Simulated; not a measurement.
# The stack of 1T-GeClI under 1T-ZrS2, shifted by a third of the diagonal between two gates

How do the bands of the stack of 1T-GeClI under 1T-ZrS2, shifted by a third of the diagonal follow a displacement field between two gates?

Program: an electronic-structure code. Level of theory: plane-wave DFT, PBEsol-D3(BJ), built-in PAW, in the first sound run; inputs show where later runs differ. Results are calculated unless marked as measured.

## Step 1: The starting structure

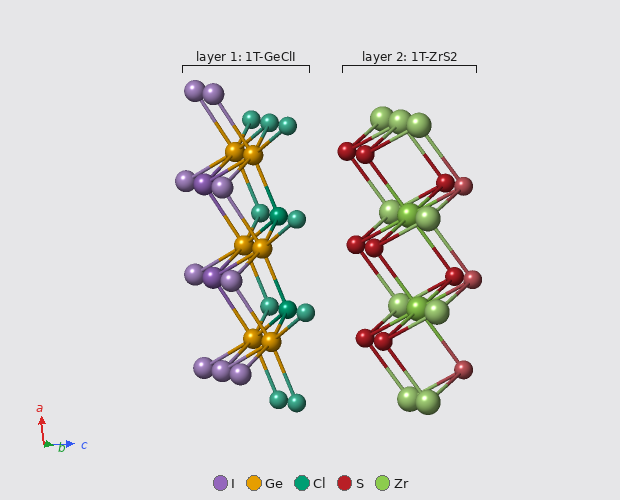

The cell as given, from the side, with the c axis across the page (iodine purple, germanium orange, chlorine teal, sulfur red, zirconium green). 2×1×1 cells are drawn. Some periodic images of atoms are drawn too.

The cell holds 6 atoms: 1 I, 1 Ge, 1 Cl, 2 S and 1 Zr. Cell: a = 3.682 Å, b = 3.682 Å, c = 26.502 Å, α = 90.0°, β = 90.0°, γ = 120.0°. Regions: layer 1: 1T-GeClI, 3 atoms (1 I, 1 Ge and 1 Cl); layer 2: 1T-ZrS2, 3 atoms (2 S and 1 Zr). Vacuum lies along c.

## Step 2: Relaxation

The starting cell is a guess, so the in-plane lattice and the atoms are relaxed first, with the slab cut off from its images along the normal. The program lengthens the vector along the normal by itself, so c and the volume that it reports differ from the typed ones.

File input.yaml:

```yaml
crystal:
  lattice:
    - [3.682135, 0.0, 0.0]
    - [-1.8410675, 3.1888224502, 0.0]
    - [0.0, 0.0, 26.5016042645]
  atoms:
    - { symbol: I, position: [0.6666666667, 0.3333333333, 0.3396020826] }
    - { symbol: Ge, position: [0.0, 0.0, 0.3926695471] }
    - { symbol: Cl, position: [0.3333333333, 0.6666666667, 0.4264194734] }
    - { symbol: S, position: [0.0, 0.0, 0.5415068458] }
    - { symbol: Zr, position: [0.3333333333, 0.6666666667, 0.6009523816] }
    - { symbol: S, position: [0.6666666667, 0.3333333333, 0.6603979174] }
  periodic: [true, true, false]
kpoints:
  mp_grid: { grid: [12, 12, 1] }
hamiltonian:
  xc: pbesol
  dispersion: d3bj
scf:
  occupations: { method: fermi_dirac, width: 0.05 }
  convergence: { dr2_threshold: 1.0e-09 }
relax:
  f_tol: 0.004
  max_steps: 90
  cell: {}
output:
  write_potential: true
  write_density: true
  volumetric_format: npy
```

The run is started by

```bash
dft run input.yaml --threads 4 --pin off --max-ram 6144MiB --backend cpu --events-out ev --progress --plain --runs-dir out
```

Numbers of over 12 decimals in the logs are rounded to 6 here.

Output:

```text
Warning: crystal.periodic: the lattice vector that does not repeat stood 0.000° off the slab's normal, 26.502 Å along it as the deck builds it. The run solves the slab on a vector along the normal, 40.803 Å long, with every atom where it was (on the deck's vector they left 18.00 Å outside them, and the widest stretch free of ions among them is 3.05 Å). A fractional position that the run reports is one of the run's ce [...]
Warning: relax.cell: scf.convergence.dr2_threshold = 1e-9 eV is looser than the 1.75280044761e-10 eV advised for a relaxation that steers and ends on the stress (1e-10 eV for each atom of the cell: 6, times the square of relax.cell.stress_2d_tol = 0.05 N/m over 18.5 Å (the atoms' height at the walk's start and 5 Å past either face), 2.702e-2 GPa, over a crystal's default 0.05). What an SCF threshold leaves in a stress goes as its square root, and in the free energy as the threshold itself, and one threshold admits the most on a small cell: [figures from the program's tests cut] Set scf.convergence.dr2_threshold to 1.75280044761e-10 eV or tighter. [rest of the remark cut]
crystal.periodic: the lattice vector that does not repeat stood 0.000° off the slab's normal, 26.502 Å along it as the deck builds it. The run solves the slab on a vector along the normal, 40.803 Å long, with every atom where it was (on the deck's vector they left 18.00 Å outside them, and the widest stretch free of ions among them is 3.05 Å). A fractional position that the run reports is one of the run's cell, which [...]
Engine: dft, x86_64-unknown-linux-gnu
Pseudopotentials: kind: paw
Pseudopotential: I, paw, valence charge 17, recommended cutoff 420 eV (normal), I.paw
Pseudopotential: Ge, paw, valence charge 14, recommended cutoff 420 eV (normal), Ge.paw
Pseudopotential: Cl, paw, valence charge 7, recommended cutoff 420 eV (normal), Cl.paw
Pseudopotential: S, paw, valence charge 6, recommended cutoff 420 eV (normal), S.paw
Pseudopotential: Zr, paw, valence charge 12, recommended cutoff 420 eV (normal), Zr.paw
Functional definition: PBEsol
  exchange = pbesol_x
  correlation = pbesol_c
Crystal: 6 atoms, lattice volume = 479.098 Å³
Basis set: ecut = 420 eV, 9401 PW (Γ), exchange–correlation on 50×50×576 points (8 copies of the dense FFT grid, shifted against one another)
Bands: 38, of which v1, the nominal top of the filled ones, is band 31 counted from 1 (30 counted from 0)
Symmetry: 6 space group operations
Space group: P3m1 (ITA 156), of the structure as read, at distance tolerance 7.8e-5 Å
k-points: 19 of 144 (time reversal used)
Non-local potential: I, projectors of the file, l = 0: 2, l = 1: 2, l = 2: 2, l = 3: 2
Non-local potential: Ge, projectors of the file, l = 0: 2, l = 1: 2, l = 2: 3, l = 3: 1
Non-local potential: Cl, projectors of the file, l = 0: 2, l = 1: 2, l = 2: 2
Non-local potential: S, projectors of the file, l = 0: 2, l = 1: 2, l = 2: 2
Non-local potential: Zr, projectors of the file, l = 0: 3, l = 1: 2, l = 2: 2, l = 3: 2
PAW form: soft (Blöchl's): semilocal exchange-correlation on the pseudo side does not see the compensation charge
PAW frozen core: I, regenerated for the run's functional, and the local potential with it (the file was generated under x = pbe(κ = 0.804, μ = 0.219515), c = pbe(β = 0.066725))
PAW frozen core: Ge, regenerated for the run's functional, and the local potential with it (the file was generated under x = pbe(κ = 0.804, μ = 0.219515), c = pbe(β = 0.066725))
PAW frozen core: Cl, regenerated for the run's functional, and the local potential with it (the file was generated under x = pbe(κ = 0.804, μ = 0.219515), c = pbe(β = 0.066725))
PAW frozen core: S, regenerated for the run's functional, and the local potential with it (the file was generated under x = pbe(κ = 0.804, μ = 0.219515), c = pbe(β = 0.066725))
PAW frozen core: Zr, regenerated for the run's functional, and the local potential with it (the file was generated under x = pbe(κ = 0.804, μ = 0.219515), c = pbe(β = 0.066725))
PAW one-centre angular grid: I, 590 points (default); XC on 64 Gauss nodes
PAW one-centre angular grid: Ge, 590 points (default); XC on 64 Gauss nodes
PAW one-centre angular grid: Cl, 110 points (default); XC on 64 Gauss nodes
PAW one-centre angular grid: S, 110 points (default); XC on 64 Gauss nodes
PAW one-centre angular grid: Zr, 590 points (default); XC on 64 Gauss nodes
Initial density: superposition of atomic densities (neutral atoms: chi_scale 0, normalization atom), corrected by the library's trained network
Initial wavefunctions: pseudopotential atomic-orbital guess
Functional: x = pbesol(κ = 0.804, μ = 0.123457), c = pbesol(β = 0.046)
SCF iter   1: F=—  HF=-18649.707632 eV  |F-HF|=—  |Δ(HF+E_count)|=         —  Δρ=4.06e-3  dr2=8.79e-1  ethr=1.77e-3  ⟨swp⟩=16.5  Hψ=5184  notcnv=0  defer=4
preconditioner: auto → LDOS  [insulator: Δε(μ)=0.138 eV  Ē_g=8.888 eV  σ=0.050 eV  W_gap=0.56  n_scr=24 (ndim 8)  ℏωp=9.8 eV  f_vac=0.699  D(μ)=1.69/eV (n_scr^D=10)  ε∞_Penn≈2.2  β→1.0]
SCF iter   2: F=—  HF=-18649.690572 eV  |F-HF|=—  |Δ(HF+E_count)|=   1.71e-2  Δρ=3.69e-3  dr2=1.78e-1  ethr=1.42e-3  ⟨swp⟩=4.5  Hψ=1426  notcnv=0  defer=17
SCF iter   3: F=—  HF=-18649.656217 eV  |F-HF|=—  |Δ(HF+E_count)|=   3.44e-2  Δρ=6.47e-4  dr2=4.59e-3  ethr=2.87e-4  ⟨swp⟩=3.9  Hψ=1488  notcnv=0  defer=17
SCF iter   4: F=—  HF=-18649.655724 eV  |F-HF|=—  |Δ(HF+E_count)|=   4.93e-4  Δρ=2.38e-4  dr2=8.62e-4  ethr=7.40e-6  ⟨swp⟩=3.4  Hψ=1561  notcnv=0  defer=17
SCF iter   5: F=—  HF=-18649.655655 eV  |F-HF|=—  |Δ(HF+E_count)|=   6.92e-5  Δρ=8.01e-5  dr2=1.93e-5  ethr=1.39e-6  ⟨swp⟩=3.2  Hψ=1356  notcnv=0  defer=17
SCF iter   6: F=—  HF=-18649.655628 eV  |F-HF|=—  |Δ(HF+E_count)|=   2.72e-5  Δρ=2.79e-5  dr2=1.09e-5  ethr=3.11e-8  ⟨swp⟩=3.2  Hψ=1526  notcnv=0  defer=17
SCF iter   7: F=—  HF=-18649.655627 eV  |F-HF|=—  |Δ(HF+E_count)|=   6.31e-7  Δρ=7.75e-6  dr2=9.77e-7  ethr=1.76e-8  ⟨swp⟩=2.8  Hψ=1125  notcnv=0  defer=17
SCF iter   8: F=—  HF=-18649.655769 eV  |F-HF|=—  |Δ(HF+E_count)|=   1.42e-4  Δρ=2.52e-6  dr2=2.77e-8  ethr=1.58e-9  ⟨swp⟩=2.9  Hψ=1427  notcnv=0  defer=17
SCF iter   9: F=—  HF=-18649.655769 eV  |F-HF|=—  |Δ(HF+E_count)|=   4.97e-8  Δρ=6.71e-7  dr2=3.12e-9  ethr=4.47e-11  ⟨swp⟩=3.1  Hψ=1621  notcnv=0  defer=17
SCF iter  10: F=-18649.655769 eV  HF=-18649.655769 eV  |F-HF|=7.68e-9  |Δ(HF+E_count)|=   1.83e-8  Δρ=2.43e-7  dr2=3.08e-10  ethr=1.61e-12  ⟨swp⟩=12.5  Hψ=5678  notcnv=0
SCF 1 converged in 10 iterations: F = -18649.655769 eV  dr2 = 3.08e-10
[...]
relax step   4: F+E_penalty+E_count = -18652.37757708 eV  Δ(F+E_penalty+E_count) = -2.979e-1 eV  max|allowed force component| = 1.114e-1 eV/Å  Δτ_max = 0.2000 Å  P = -0.283 N/m  Ω = 495.083 Å³  energy of the carried Pulay correction = -5.688e-4 eV  fix = [c, alpha, beta]  reactions: c -0.000 N/m  (12 SCF iters, accepted)
[...]
relax step   5: F+E_penalty+E_count = -18652.37071591 eV  Δ(F+E_penalty+E_count) = +6.861e-3 eV  max|allowed force component| = 1.225e-1 eV/Å  Δτ_max = 0.1719 Å  P = -0.207 N/m  Ω = 494.383 Å³  energy of the carried Pulay correction = -5.443e-4 eV  fix = [c, alpha, beta]  (11 SCF iters, rejected (line search))
[...]
relax step   6: F+E_penalty+E_count = -18652.38141688 eV  Δ(F+E_penalty+E_count) = -3.840e-3 eV  max|allowed force component| = 1.238e-2 eV/Å  Δτ_max = 0.0797 Å  P = -0.027 N/m  Ω = 492.707 Å³  energy of the carried Pulay correction = -4.854e-4 eV  fix = [c, alpha, beta]  reactions: c -0.000 N/m  (11 SCF iters, accepted)
[...]
relax step   7: F+E_penalty+E_count = -18652.38163335 eV  Δ(F+E_penalty+E_count) = -2.165e-4 eV  max|allowed force component| = 5.340e-3 eV/Å  Δτ_max = 0.0132 Å  P = -0.006 N/m  Ω = 492.695 Å³  energy of the carried Pulay correction = -4.850e-4 eV  fix = [c, alpha, beta]  reactions: c -0.000 N/m  (9 SCF iters, accepted)
[...]
relax step   8: F+E_penalty+E_count = -18652.38163780 eV  Δ(F+E_penalty+E_count) = -4.450e-6 eV  max|allowed force component| = 1.781e-3 eV/Å  Δτ_max = 0.0022 Å  P = +0.001 N/m  Ω = 492.706 Å³  energy of the carried Pulay correction = -4.854e-4 eV  fix = [c, alpha, beta]  reactions: c +0.000 N/m  (8 SCF iters, accepted)
Initial wavefunctions: pseudopotential atomic-orbital guess (no wavefunctions were taken with the density)
iter 1 solved again at ethr=3.34e-7 eV; its pass at ethr=3.10e-3 eV (dr2=2.07e-4 eV) is discarded
SCF iter   1: F=—  HF=-18652.369445 eV  |F-HF|=—  |Δ(HF+E_count)|=         —  Δρ=2.76e-4  dr2=9.58e-6  ethr=3.34e-7  ⟨swp⟩=5.2  Hψ=7648  notcnv=0
preconditioner: auto → Resta (q_TF=auto, 1.931 Å⁻¹)  ε∞=2.3  [insulator: Δε(μ)=1.053 eV  Ē_g=8.428 eV  σ=0.050 eV  W_gap=1.00  n_scr=24 (ndim 8)  ℏωp=9.8 eV  f_vac=0.688  D(μ)=0.00/eV (n_scr^D=0)  ε∞_Penn≈2.3  vacuum switching on, ρ_ref=5.2e-3 e/Å³]
SCF iter   2: F=—  HF=-18652.377358 eV  |F-HF|=—  |Δ(HF+E_count)|=   7.91e-3  Δρ=1.39e-4  dr2=2.74e-6  ethr=1.55e-8  ⟨swp⟩=3.9  Hψ=1542  notcnv=0
SCF iter   3: F=—  HF=-18652.381516 eV  |F-HF|=—  |Δ(HF+E_count)|=   4.16e-3  Δρ=3.56e-5  dr2=4.87e-6  ethr=4.42e-9  ⟨swp⟩=3.7  Hψ=1425  notcnv=0
SCF iter   4: F=—  HF=-18652.381979 eV  |F-HF|=—  |Δ(HF+E_count)|=   4.63e-4  Δρ=1.20e-5  dr2=3.83e-7  ethr=4.42e-9  ⟨swp⟩=2.5  Hψ=995  notcnv=0
SCF iter   5: F=—  HF=-18652.382078 eV  |F-HF|=—  |Δ(HF+E_count)|=   9.93e-5  Δρ=3.50e-6  dr2=7.54e-8  ethr=6.18e-10  ⟨swp⟩=2.7  Hψ=1065  notcnv=0
SCF iter   6: F=—  HF=-18652.382093 eV  |F-HF|=—  |Δ(HF+E_count)|=   1.52e-5  Δρ=1.17e-6  dr2=3.24e-8  ethr=1.22e-10  ⟨swp⟩=2.8  Hψ=1065  notcnv=0
SCF iter   7: F=—  HF=-18652.382094 eV  |F-HF|=—  |Δ(HF+E_count)|=   1.23e-6  Δρ=4.75e-7  dr2=1.79e-9  ethr=5.23e-11  ⟨swp⟩=2.2  Hψ=942  notcnv=0
SCF iter   8: F=-18652.382095 eV  HF=-18652.382094 eV  |F-HF|=2.56e-8  |Δ(HF+E_count)|=   2.13e-7  Δρ=1.79e-7  dr2=2.06e-10  ethr=1.61e-12  ⟨swp⟩=14.8  Hψ=5713  notcnv=0
SCF 9 converged in 8 iterations: F = -18652.382095 eV  dr2 = 2.06e-10
relax step   9: F+E_penalty+E_count = -18652.38209451 eV  Δ(F+E_penalty+E_count) = -4.567e-4 eV  max|allowed force component| = 1.768e-3 eV/Å  Δτ_max = 0.0000 Å  P = +0.000 N/m  Ω = 492.706 Å³  fix = [c, alpha, beta]  reactions: c +0.000 N/m  stress off target by 4.39e-4 N/m on what of the cell is left free  SCF on the basis re-selected at this cell (its energy is not comparable with the rows above)  (8 SCF iters)
basis re-selected at this cell: Δ(F+E_penalty+E_count) = -4.567e-4 eV, ΔP = -0.001 N/m vs the last step (what re-selecting the basis moved, of the pressure what is left beyond the Pulay correction that the steps carried, after the strain that the cell walked since its last selection, with what the two solves' SCF thresholds leave and, on support functions, any second-order correction that the steps lacked; it is no m [...]
WARN: The input density's exchange-correlation potential varies sharply where the density is thin. Do not read a vacuum level from v_tot or v_xc, or from such a field of the output density. On a cell that repeats whose density bears no net charge and no dipole along the vacuum's axis use v_es (v_loc + v_h of the components); under efield.dipole_correction with no amplitude use v_es + v_field, which holds any external [...]
SCF converged after 8 iterations
Free energy (F): -18652.382095 eV
Harris-Foulkes:  -18652.382094 eV  (|F-HF|=2.56e-8)
Internal energy: -18652.382091 eV  (E = F + TS)
E sigma→0 (E₀):  -18652.382093 eV
Entropy (-TS):   -0.000004 eV (-0.001 meV/atom)
Fermi energy:    -5.264690 eV
--- Per-component energies (eV) ---
  E_band       = -1486.127641
  E_kinetic    = 1006.129370
  E_local      = -190288.939349  (includes V_loc(G=0)·N_el)
  E_nonlocal   = 490.312386
  E_hartree    = 94394.770163
  E_xc         = -661.534779
  E_vxc        = -680.093807  (∫ρ·V_xc dr)
  E_paw        = -11416.952279  (= ΣΔE_a)
  E_vpaw       = -803.076969  (= ΣTr[D̂ρ^β])
  E_aug_tail   = 0.000460  (compensation charges beyond the density's cutoff)
  E_ewald      = 87823.491289
  E_disp       = -1.357481  (pairwise vdW)
  E_core_change = 1.698129  (= ΣΔE_core)
  E_smearing   = -0.000004  (= −TS)
  E_closure    = 0.000000  (closes the sum)
  Σ components = -18652.382095   (vs F -18652.382095, Δ=0.00e0)
--- Forces (eV/Å), atoms counted from 1 ---
  atom   1  I     -0.00000000    -0.00000000    -0.00084156
  atom   2  Ge     0.00000000    -0.00000000     0.00135455
  atom   3  Cl     0.00000000     0.00000000    -0.00062269
  atom   4  S     -0.00000000    -0.00000000    -0.00062269
  atom   5  Zr    -0.00000000    -0.00000000     0.00176788
  atom   6  S      0.00000000     0.00000000    -0.00103630
  max |Σ_I F_I| component: 7.92e-7 eV/Å
--- 2D stress c σ (N/m, compression-positive) ---
        0.000439       0.000000       0.000000
        0.000000       0.000439      -0.000000
        0.000000      -0.000000       0.000000
  P = ½ c Tr σ = 0.0004 N/m
--- Band table (eV; the first three rows and the last of 19) ---
  k-point 0: bands = [... 27 lower, -6.1303, -6.0735, -5.9905, -5.9905, -4.4678, -4.4678, -3.3531, -2.9032, ... 3 higher]
  k-point 1: bands = [... 27 lower, -6.5041, -6.3303, -6.0941, -5.8574, -4.3737, -4.2220, -3.2431, -2.6892, ... 3 higher]
  k-point 2: bands = [... 27 lower, -6.6960, -6.3465, -6.3298, -5.8819, -4.3702, -3.7414, -3.1024, -2.8158, ... 3 higher]
  k-point 18: bands = [... 27 lower, -7.8360, -7.7273, -7.4419, -6.5616, -3.9111, -2.9211, -2.9102, -2.8210, ... 3 higher]
  the weakly bound empty levels are not read free of the cell's end (no_gap_told)
--- Relaxed structure (8 steps of the walk, 7 accepted, 1 SCFs on fresh bases) ---
  F+E_penalty+E_count = -18652.38209451 eV   max|allowed force component| = 1.768e-3 eV/Å   (the final SCF, on the basis selected at the relaxed cell)
  cell:  # Å, volume = 492.7063 Å³
    - [3.734063, 0, 0]
    - [-1.867031, 3.233793, 0]
    - [0, 0, 40.803209]
  atoms:
    - { symbol: I, position: [0.666667, 0.333333, 0.205265] }
    - { symbol: Ge, position: [-5.634411173428076e-19, -1.1268822346856146e-18, 0.252658] }
    - { symbol: Cl, position: [0.333333, 0.666667, 0.289248] }
    - { symbol: S, position: [1.495730853341856e-18, 2.9914617066837117e-18, 0.358025] }
    - { symbol: Zr, position: [0.333333, 0.666667, 0.392072] }
    - { symbol: S, position: [0.666667, 0.333333, 0.426251] }
```

Elapsed: 2.2 min, on 4 threads of AMD EPYC 7R43, shared host; peak memory 1.1 GiB; 8.5 min of CPU time.

Step by step:

```
step  energy less that of the first step (eV)  largest force component (eV/Å)  volume (Å³)
   1                                   0.0000                          5.4541       479.10
   2                                  -1.5467                          2.9455       484.05
   3                                  -2.4239                          1.6438       490.25
   4                                  -2.7218                          0.1114       495.08
   5                                  -2.7149                          0.1225       494.38
   6                                  -2.7256                          0.0124       492.71
   7                                  -2.7259                          0.0053       492.70
   8                                  -2.7259                          0.0018       492.71
  9*                                  -2.7263                          0.0018       492.71
```

Relaxation steps marked * repeat the geometry before them on a plane-wave basis chosen anew for their cell, so energy and pressure can jump there. Relaxation step 5 was tried and not accepted.

Forces are held to the 6 operations that the run works with; a distortion that breaks them can't arise in this run.

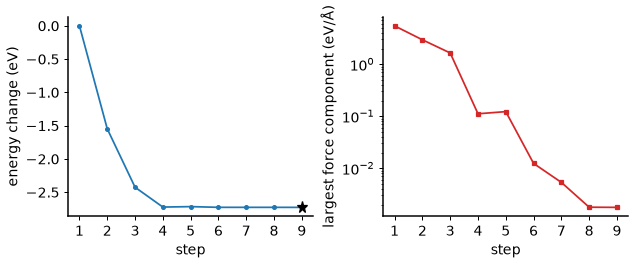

Energy and largest force along the relaxation. Stars mark steps on a basis chosen anew.

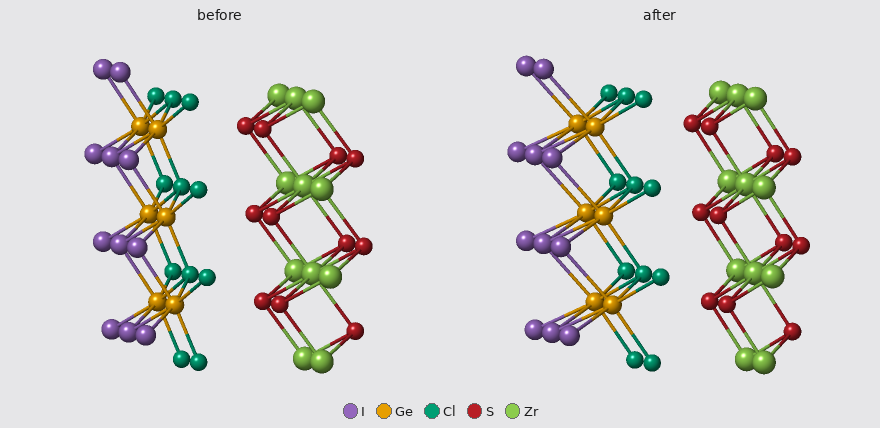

The structure before and after the relaxation, drawn at the same scale.

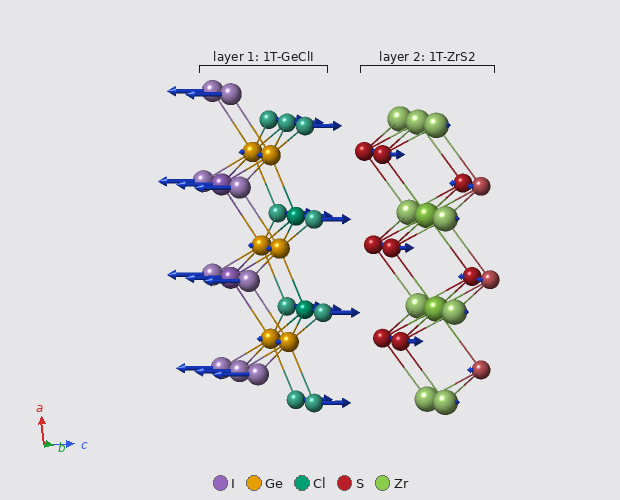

Displacements in the relaxation, exaggerated, measured against the changing cell; the longest in the cell stands for 0.62 Å. 2×1×1 cells are drawn. Some periodic images of atoms are drawn too.

```
cell as run  before  after  change
      a (Å)   3.682  3.734  +1.4 %
      b (Å)   3.682  3.734  +1.4 %
```

The atoms that moved most (Å, along periodic axes as changes of fractional coordinates times the final cell, across vacuum about the mean position):

```
atom     dx     dy      dz  length
  I1  0.000  0.000  -0.625   0.625
 Cl3  0.000  0.000   0.501   0.501
  S4  0.000  0.000   0.258   0.258
  S6  0.000  0.000  -0.109   0.109
 Ge2  0.000  0.000  -0.097   0.097
 Zr5  0.000  0.000   0.072   0.072
```

Final coordinates:

```xyz
6
Lattice="3.7341 0.0000 0.0000 -1.8670 3.2338 0.0000 0.0000 0.0000 40.8032" Properties=species:S:1:pos:R:3
I     1.8670    1.0779    8.3755
Ge    0.0000    0.0000   10.3093
Cl    0.0000    2.1559   11.8023
S     0.0000    0.0000   14.6086
Zr    0.0000    2.1559   15.9978
S     1.8670    1.0779   17.3924
```

The lattice constant a goes from 3.682 to 3.734 Å.

(Part 1 of 3 ends here.)

[Logs are printed without paths, hosts, clocks, repeated set-up lines and the standing remarks that a program may print on its own settings, such as how far it seeks lower states.]

[Hosts, paths, dates, database ids (printed as entryN), source tags and the programs' standing remarks are cut or masked in the printed files.]

[Maps of the electrostatic potential energy from the program leave out the sawtooth potential of an applied field or a dipole correction, so their vacuum need not be flat; planar profiles and work functions include it.]
